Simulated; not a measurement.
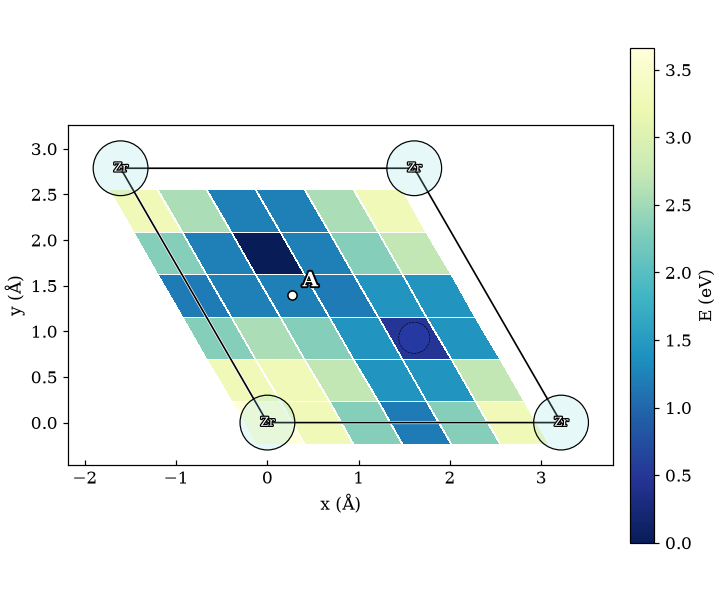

N on a two-dimensional sheet of Zr₂N of the M2X type (3 atoms of substrate and one adsorbate in a 1 × 1 cell). 
- N is moved over the surface cell; relaxed at each place: the height of the adsorbate's atoms; substrate rigid; the origin of the map has the adsorbate above Zr1.
- Places are given modulo a cell vector. The map is drawn in real space over the plane of the surface.
- The scan uses a 6 × 6 grid; 10 points were computed and 26 follow by symmetry.
- Energies: eV, counted from the lowest grid point.
- Energies and slopes of some neighbouring points disagree (a jump in structure or state, or too coarse a mesh). The magnetic moment jumps between some neighbouring points. With one adsorbate in each 1 × 1 cell, its nearest image is 3.2 Å away, so neighbouring adsorbates interact.
- Theory: DFT PBE+D3(BJ), scalar-relativistic, plane waves, PAW. Settings: cutoff 420 eV, k-mesh 9×9×1, gaussian smearing 0.1 eV, spin-polarised.

The picture shows one coloured cell a grid point, labelled circles for the atoms of the top layer and small ones for the second layer, the outline of one cell of the plane, the point A.

Q: Is A at rest? If not, where is it pushed?

A: A, at (2/6, 3/6) of the cell vectors, is not a stationary point. The computed force is 3.3 eV/Å in the plane, pointing up in the picture (components 0.1 and 3.3 eV/Å).

PAW datasets: the set soft_1.

Cost: the run behind this (4 atoms in its input) needed 16 min on one thread of Intel Xeon Platinum 8488C (Sapphire Rapids). Command: `dft run input.yaml --threads 1 --pin off --max-ram 3072MiB --backend cpu --events-out ev --progress --plain --runs-dir out`. The host was shared, and the program was a development build.
